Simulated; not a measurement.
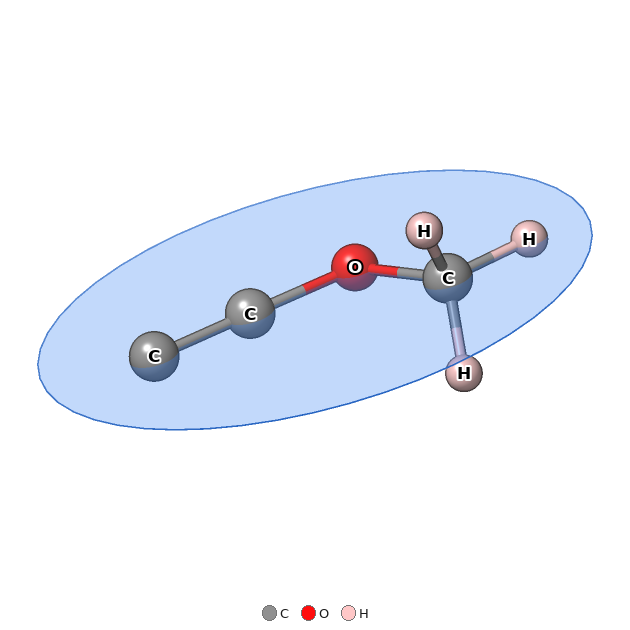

All proper rotation axes (lines) and mirror planes (discs) of the structure are drawn in. Depth is shown by fading: the farther an atom, the more it takes the colour of the background. The species has charge −1 and is a spin singlet. The computed structure is the end point of a PBE0-D4/def2-TZVPD optimisation. No frequency run is at hand to confirm it as a minimum.

> Name the symmetry elements and the point group.

It has 1 mirror plane. Point group Cs. The group has 2 operations. The geometry is achiral, and symmetry allows a dipole moment.

Cost: the PBE0-D4/def2-TZVPD run behind this (7 atoms in its input) took 22 s on 2 threads of Arm Neoverse V1. The host was shared, so the time is rough. The program was a development build.
